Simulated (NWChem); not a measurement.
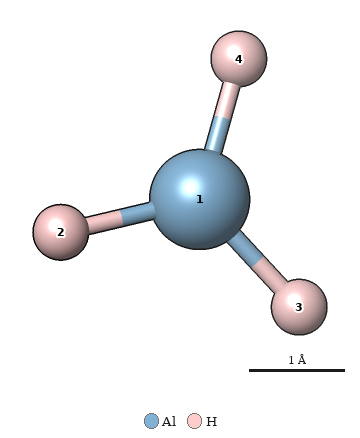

**Figure 1.** The structure (ball-and-stick view, seen at a tilt; atoms are numbered from 1 in the order of the input). Sticks mark near contacts.

AlH$_{3}$: excited-state calculation

- system: AlH$_{3}$
- method: CR-EOM-CCSD(T)/jorge-DZP, UHF (NWChem 7.3.0)

The geometry comes from this level: GFN2-xTB.

### What the program printed
```
Northwest Computational Chemistry Package (NWChem) 7.3.0
             --------------------------------------------------------

           Job information
           ---------------

    nwchem branch   = 7.3.0
    use scalapack   = T
    input           = a.nw
    prefix          = a.
    data base       = ./a.db
    status          = startup
    nproc           =        1

           Memory information
           ------------------

    heap     =     72089596 doubles =      550.0 Mbytes
    stack    =     72089601 doubles =      550.0 Mbytes
    global   =    144179200 doubles =     1100.0 Mbytes (distinct from heap & stack)
    total    =    288358397 doubles =     2200.0 Mbytes
    verify   = yes
    hardfail = no

           Directory information
           ---------------------

  0 permanent = .
  0 scratch   = .

                                NWChem Input Module
                                -------------------

                                       AlH3
                                       ----

 Scaling coordinates for geometry "geometry" by  1.889725989
 (inverse scale =  0.529177249)

                             Geometry "geometry" -> ""
                             -------------------------

 Output coordinates in angstroms (scale by  1.889725989 to convert to a.u.)

  No.       Tag          Charge          X              Y              Z
 ---- ---------------- ---------- -------------- -------------- --------------
    1 Al                  13.0000     0.00000000     0.00000000     0.00000000
    2 H                    1.0000     0.00000000     0.00000000     1.55302800
    3 H                    1.0000     1.34492348     0.00000000    -0.77650821
    4 H                    1.0000    -1.34484265    -0.00008967    -0.77648219

      Atomic Mass
      -----------

      Al                26.981540
      H                  1.007825

 Effective nuclear repulsion energy (a.u.)      13.8794611041

            Nuclear Dipole moment (a.u.)
            ----------------------------
        X                 Y               Z
 ---------------- ---------------- ----------------
     0.0001527382    -0.0001694430     0.0000710525

                                Z-matrix (user)
                                --------

 Units are Angstrom for bonds and degrees for angles

      Type          Name      I     J     K     L     M      Value
      ----------- --------  ----- ----- ----- ----- ----- ----------
    1 Stretch      r2          2     1                       1.55303
    2 Stretch      r3          3     1                       1.55299
    3 Bend         a3          3     1     2               120.00052
    4 Stretch      r4          4     1                       1.55291
    5 Bend         a4          4     1     3               119.99830
    6 Torsion      d4          4     1     3     2        -179.99618

            XYZ format geometry
            -------------------
     4
 geometry
 Al                    0.00000000     0.00000000     0.00000000
 H                     0.00000000     0.00000000     1.55302800
 H                     1.34492348     0.00000000    -0.77650821
 H                    -1.34484265    -0.00008967    -0.77648219

 ==============================================================================
                                internuclear distances
 ------------------------------------------------------------------------------
       center one      |      center two      | atomic units |  angstroms
 ------------------------------------------------------------------------------
    2 H                |   1 Al               |     2.93480  |     1.55303
    3 H                |   1 Al               |     2.93473  |     1.55299
    4 H                |   1 Al               |     2.93457  |     1.55291
 ------------------------------------------------------------------------------
                         number of included internuclear distances:          3
 ==============================================================================

 ==============================================================================
                                 internuclear angles
 ------------------------------------------------------------------------------
        center 1       |       center 2       |       center 3       |  degrees
 ------------------------------------------------------------------------------
    2 H                |   1 Al               |   3 H                |   120.00
    2 H                |   1 Al               |   4 H                |   120.00
    3 H                |   1 Al               |   4 H                |   120.00
 ------------------------------------------------------------------------------
                            number of included internuclear angles:          3
 ==============================================================================

 Summary of "ao basis" -> "" (spherical)
 ------------------------------------------------------------------------------
       Tag                 Description            Shells   Functions and Types
 ---------------- ------------------------------  ------  ---------------------
 *                         jorge-DZP                  on all atoms

                      Basis "ao basis" -> "ao basis" (spherical)
                      -----
  [basis functions not shown]

 Summary of "ao basis" -> "ao basis" (spherical)
 ------------------------------------------------------------------------------
       Tag                 Description            Shells   Functions and Types
 ---------------- ------------------------------  ------  ---------------------
 Al                        jorge-DZP                12       24   7s4p1d
 H                         jorge-DZP                 3        5   2s1p

                                 NWChem SCF Module
                                 -----------------

                                       AlH3

  ao basis        = "ao basis"
  functions       =    39
  atoms           =     4
  alpha electrons =     8
  beta  electrons =     8
  charge          =   0.00
  wavefunction    = UHF
  input vectors   = atomic
  output vectors  = ./a.movecs
  use symmetry    = F
  symmetry adapt  = F

 Forming initial guess at       0.0s

 Starting SCF solution at       0.1s

       Final UHF  results
       ------------------

         Total SCF energy =   -243.630860805407
      One electron energy =   -366.231320341366
      Two electron energy =    108.720998431825
 Nuclear repulsion energy =     13.879461104134

                       Sz =      0.0000
                 Sz(Sz+1) =      0.0000
                      S^2 =     -0.0000

        Time for solution =      0.3s

                   NWChem Extensible Many-Electron Theory Module
                   ---------------------------------------------

              ======================================================
                   This portion of the program was automatically
                  generated by a Tensor Contraction Engine (TCE).
                  The development of this portion of the program
                 and TCE was supported by US Department of Energy,
                Office of Science, Office of Basic Energy Science.
                      TCE is a product of Battelle and PNNL.
              ======================================================

                                       AlH3

            General Information
            -------------------
      Number of processors :     1
         Wavefunction type : Unrestricted Hartree-Fock
          No. of electrons :    16
           Alpha electrons :     8
            Beta electrons :     8
           No. of orbitals :    78
            Alpha orbitals :    39
             Beta orbitals :    39
        Alpha frozen cores :     5
         Beta frozen cores :     5
     Alpha frozen virtuals :     3
      Beta frozen virtuals :     3
         Spin multiplicity : singlet
    Number of AO functions :    39
       Number of AO shells :    21
        Use of symmetry is : off
      Symmetry adaption is : off
         Schwarz screening : 0.10D-09

          Correlation Information
          -----------------------
          Calculation type : Coupled-cluster singles & doubles w/ perturbation
   Perturbative correction : completely renormalized EOMCCSD(T)
            Max iterations :      100
        Residual threshold : 0.10D-06
     T(0) DIIS level shift : 0.00D+00
     L(0) DIIS level shift : 0.00D+00
     T(1) DIIS level shift : 0.00D+00
     L(1) DIIS level shift : 0.00D+00
     T(R) DIIS level shift : 0.00D+00
     T(I) DIIS level shift : 0.00D+00
   CC-T/L Amplitude update :  5-th order DIIS
               Target root :     1
           Target symmetry : none
      Symmetry restriction : off
   Dipole & oscillator str : off
                I/O scheme : Global Array Library
        L-threshold :  0.10D-06
        EOM-threshold :  0.10D-06
 no EOMCCSD initial starts read in
 TCE RESTART OPTIONS
 READ_INT:   F
 WRITE_INT:  F
 READ_TA:    F
 WRITE_TA:   F
 READ_XA:    F
 WRITE_XA:   F
 READ_IN3:   F
 WRITE_IN3:  F
 SLICE:      F
 D4D5:       F
 quantumc:   F
 qrotation:  F
 pwtce:      F
 qducc:      F
 nacto:                         0
 nrotv:                         0
 nrot:                          0

            Memory Information
            ------------------
          Available GA space size is     144176158 doubles
          Available MA space size is     144176588 doubles

 Maximum block size        20 doubles

 tile_dim =     14

 Block   Spin    Irrep     Size     Offset   Alpha
 -------------------------------------------------
   1    alpha     a      3 doubles       0       1
   2    beta      a      3 doubles       3       2
   3    alpha     a     14 doubles       6       3
   4    alpha     a     14 doubles      20       4
   5    beta      a     14 doubles      34       5
   6    beta      a     14 doubles      48       6

 Global array virtual files algorithm will be used

 Parallel file system coherency ......... OK

 Fock matrix recomputed
 1-e file size   =             1922
 1-e file name   = ./a.f1

 tce_ao2e: fast2e=1
 half-transformed integrals in memory

 2-e (intermediate) file size =         3533283
 2-e (intermediate) file name = ./a.v2i

 tce_mo2e: fast2e=1
 2-e integrals stored in memory

 2-e file size   =          1851043
 2-e file name   = ./a.v2
 T1-number-of-tasks                    4

 t1 file size   =              168
 t1 file name   = ./a.t1
 t1 file handle =       -998
 T2-number-of-boxes                   10

 t2 file size   =            17640
 t2 file name   = ./a.t2
 t2 file handle =       -995
CCSD iterations
 ---------------------------------------------------------
 Iter          Residuum       Correlation     Cpu    Wall
 ---------------------------------------------------------
NEW TASK SCHEDULING
CCSD_T1_NTS --- OK
CCSD_T2_NTS --- OK
    1   0.1032545520733  -0.0766608073260     0.0     0.0
    2   0.0298965861359  -0.0937534962598     0.0     0.0
    3   0.0102538555490  -0.0980407905143     0.0     0.0
    4   0.0040049938941  -0.0992946721362     0.0     0.0
    5   0.0017590080158  -0.0997060243437     0.0     0.0
 MICROCYCLE DIIS UPDATE:                    5                    5
    6   0.0002386524979  -0.0999616273563     0.0     0.0
    7   0.0000960606419  -0.0999559670986     0.0     0.0
    8   0.0000467033216  -0.0999562481971     0.0     0.0
    9   0.0000246883416  -0.0999563522091     0.0     0.0
   10   0.0000133140984  -0.0999565114580     0.0     0.0
 MICROCYCLE DIIS UPDATE:                   10                    5
   11   0.0000011764881  -0.0999567274851     0.0     0.0
   12   0.0000004100868  -0.0999568238633     0.0     0.0
   13   0.0000001881538  -0.0999568494036     0.0     0.0
   14   0.0000000916241  -0.0999568584270     0.0     0.0
 -----------------------------------------------------------------
 Iterations converged
 CCSD correlation energy / hartree =        -0.099956858427010
 CCSD total energy / hartree       =      -243.730817663834017

 Singles contributions

 Doubles contributions

 Ground-state symmetry is a

 =========================================
 =========================================
 Dim. of EOMCC iter. space      500

 x1 file size   =              168

 x2 file size   =            17640

 EOMCCSD SOLVER TYPE  1
  maxdiff =   0.46819587861064366

 No. of initial right vectors    4

 EOM-CCSD right-hand side iterations
 --------------------------------------------------------------
      Residuum       Omega / hartree  Omega / eV    Cpu    Wall
 --------------------------------------------------------------

 Iteration   1 using    4 trial vectors
   0.2697917423051   0.2656878427718    7.22974
   0.2697941425113   0.2656945100436    7.22992
   0.2804561871319   0.2823255400373    7.68247     0.1     0.1

 Iteration   2 using    7 trial vectors
   0.0804546425173   0.2002800298740    5.44990
   0.0804542283007   0.2002857048236    5.45005
   0.0782906629255   0.2128908258771    5.79306     0.1     0.1

 Iteration   3 using   10 trial vectors
   0.0329401581693   0.1944983670307    5.29257
   0.0329403347255   0.1945041618942    5.29273
   0.0300770205990   0.2073896558101    5.64336     0.1     0.1

 Iteration   4 using   13 trial vectors
   0.0079928986524   0.1939562719860    5.27782
   0.0079930432305   0.1939620382574    5.27798
   0.0086352950264   0.2065311260106    5.62000     0.1     0.1

 Iteration   5 using   16 trial vectors
   0.0028898714429   0.1938955554418    5.27617
   0.0028900102859   0.1939013002402    5.27633
   0.0027397364660   0.2064293272865    5.61723     0.1     0.1

 Iteration   6 using   19 trial vectors
   0.0008380723139   0.1938811579283    5.27578
   0.0008381512873   0.1938868938639    5.27593
   0.0007508261917   0.2064109868131    5.61673     0.1     0.1

 Iteration   7 using   22 trial vectors
   0.0003154675614   0.1938747209279    5.27560
   0.0003155228839   0.1938804538457    5.27576
   0.0002472540605   0.2064037218483    5.61653     0.1     0.1

 Iteration   8 using   25 trial vectors
   0.0000947069727   0.1938720475463    5.27553
   0.0000947235828   0.1938777798412    5.27569
   0.0000688094151   0.2064002329612    5.61644     0.1     0.1

 Iteration   9 using   28 trial vectors
   0.0000292202153   0.1938720999522    5.27553
   0.0000292272156   0.1938778322127    5.27569
   0.0000202911500   0.2063997398116    5.61643     0.1     0.1

 Iteration  10 using   31 trial vectors
   0.0000088796844   0.1938723346055    5.27554
   0.0000088824548   0.1938780668351    5.27569
   0.0000064593230   0.2063997426431    5.61643     0.1     0.1

 Iteration  11 using   34 trial vectors
   0.0000027035230   0.1938723967504    5.27554
   0.0000027047979   0.1938781289415    5.27569
   0.0000016073394   0.2063997921524    5.61643     0.1     0.1

 Iteration  12 using   37 trial vectors
   0.0000008831454   0.1938723926825    5.27554
   0.0000008839854   0.1938781248361    5.27569
   0.0000006296343   0.2063998104950    5.61643     0.1     0.1

 Iteration  13 using   40 trial vectors
   0.0000003391780   0.1938723814742    5.27554
   0.0000003399202   0.1938781136014    5.27569
   0.0000004135329   0.2063998151843    5.61643     0.1     0.1

 Iteration  14 using   43 trial vectors
   0.0000001202804   0.1938723733923    5.27554
   0.0000001210721   0.1938781054964    5.27569
   0.0000007229478   0.2063998199769    5.61643     0.1     0.1

 Iteration  15 using   46 trial vectors
   0.0000000388355   0.1938723701190    5.27554
   0.0000000398611   0.1938781021991    5.27569
   0.0000023531121   0.2063998375480    5.61643     0.1     0.1

 Iteration  16 using   47 trial vectors
   0.0000000388355   0.1938723701190    5.27554
   0.0000000398611   0.1938781021991    5.27569
   0.0000079363194   0.2063998908581    5.61643     0.0     0.0

 Iteration  17 using   48 trial vectors
   0.0000000388355   0.1938723701190    5.27554
   0.0000000398611   0.1938781021991    5.27569
   0.0000161603042   0.2064000025087    5.61643     0.0     0.0

 Iteration  18 using   49 trial vectors
   0.0000000388355   0.1938723701190    5.27554
   0.0000000398610   0.1938781021991    5.27569
   0.0000104305349   0.2063999193573    5.61643     0.0     0.0

 Iteration  19 using   50 trial vectors
   0.0000000388355   0.1938723701190    5.27554
   0.0000000398611   0.1938781021991    5.27569
   0.0000037166391   0.2063998418415    5.61643     0.0     0.0

 Iteration  20 using   51 trial vectors
   0.0000000388355   0.1938723701190    5.27554
   0.0000000398611   0.1938781021991    5.27569
   0.0000012841566   0.2063998132023    5.61643     0.0     0.0

 Iteration  21 using   52 trial vectors
   0.0000000388355   0.1938723701190    5.27554
   0.0000000398610   0.1938781021991    5.27569
   0.0000006742362   0.2063998086808    5.61643     0.0     0.0

 Iteration  22 using   53 trial vectors
   0.0000000388355   0.1938723701190    5.27554
   0.0000000398610   0.1938781021991    5.27569
   0.0000003595773   0.2063998118235    5.61643     0.0     0.0

 Iteration  23 using   54 trial vectors
   0.0000000388355   0.1938723701190    5.27554
   0.0000000398611   0.1938781021991    5.27569
   0.0000001084245   0.2063998133591    5.61643     0.0     0.0

 Iteration  24 using   55 trial vectors
   0.0000000388355   0.1938723701190    5.27554
   0.0000000398610   0.1938781021991    5.27569
   0.0000000290522   0.2063998135960    5.61643     0.0     0.0
 --------------------------------------------------------------
 Iterations converged
 ------------------

 Excitation energy / hartree =        0.193872370119023
                   / eV      =        5.275537856154530
 largest EOMCCSD amplitudes: R1 and R2

 Singles contributions
     9a   (alpha) ---     8a   (alpha)        0.6496420253
    16a   (alpha) ---     8a   (alpha)        0.1417280133
     9a   (beta ) ---     8a   (beta )       -0.6496420254
    16a   (beta ) ---     8a   (beta )       -0.1417280133

 Doubles contributions
 ------------------

 Excitation energy / hartree =        0.193878102199106
                   / eV      =        5.275693834056150
 largest EOMCCSD amplitudes: R1 and R2

 Singles contributions
     9a   (alpha) ---     7a   (alpha)        0.6496416934
    16a   (alpha) ---     7a   (alpha)        0.1417332209
     9a   (beta ) ---     7a   (beta )       -0.6496416934
    16a   (beta ) ---     7a   (beta )       -0.1417332209

 Doubles contributions
 ------------------

 Excitation energy / hartree =        0.206399813596000
                   / eV      =        5.616427082726915
 largest EOMCCSD amplitudes: R1 and R2

 Singles contributions
     9a   (alpha) ---     8a   (alpha)       -0.6538576492
    16a   (alpha) ---     8a   (alpha)       -0.1311574943
     9a   (beta ) ---     8a   (beta )       -0.6538576492
    16a   (beta ) ---     8a   (beta )       -0.1311574943

 Doubles contributions
======= CR-EOMCCSD(T) calculation ======
corresponding R0 value =    -0.000000

CR-EOMCCSD(T) triples loop cpu wall             0.2            0.2

 CR-EOMCCSD(T)  total energy / hartree       =      -243.538463450056952
 CR-EOMCCSD(T)  excitation energy (eV)       =      5.23423

======= CR-EOMCCSD(T) calculation ======
corresponding R0 value =     0.000000

CR-EOMCCSD(T) triples loop cpu wall             0.2            0.2

 CR-EOMCCSD(T)  total energy / hartree       =      -243.538457719333678
 CR-EOMCCSD(T)  excitation energy (eV)       =      5.23438

======= CR-EOMCCSD(T) calculation ======
corresponding R0 value =     0.000000

CR-EOMCCSD(T) triples loop cpu wall             0.2            0.2

 CR-EOMCCSD(T)  total energy / hartree       =      -243.526611783138605
 CR-EOMCCSD(T)  excitation energy (eV)       =      5.55673

 Task  times  cpu:        3.2s     wall:        3.2s
 Total times  cpu:        3.2s     wall:        3.2s
```

This output came from the following input.

### The input
```
start a
title "AlH3"
memory total 2200 mb

geometry noautosym nocenter
  zmatrix
    Al
    H 1 r2
    H 1 r3 2 a3
    H 1 r4 3 a4 2 d4
  variables
    r2 1.553028
    r3 1.552992
    a3 120.00052
    r4 1.552909
    a4 119.9983
    d4 -179.99618
  end
end

basis spherical bse
  * library jorge-DZP
end

scf
  uhf
  maxiter 50
  level pcg 0.1 0.3 0.0
  print low
end

tce
  scf
  creomsd(t)
  freeze core 5 virtual 3
  maxiter 100
  nroots 3
end

task tce
```

Launch command:
```bash
nwchem a.nw > a.out
```

### Summary

```csv
quantity,value
outcome,converged
total energy,−243.730818 hartree
SCF energy,−243.630861 hartree
CCSD energy,−243.730818 hartree
correlation energy,−0.099957 hartree
basis functions,39
hardware,"1 thread of AMD EPYC (Zen 5), 64 GiB of memory available, shared host"
wall time,3.9 s
peak memory,0.14 GiB
```

### Notes

Settings chosen away from the usual ones: frozen_virtual set to 3; max_iter set to 50 (from 60); level_shift set to 0.1. The record of the run, not the program, notes: roots carry no spin label and some may be missed.
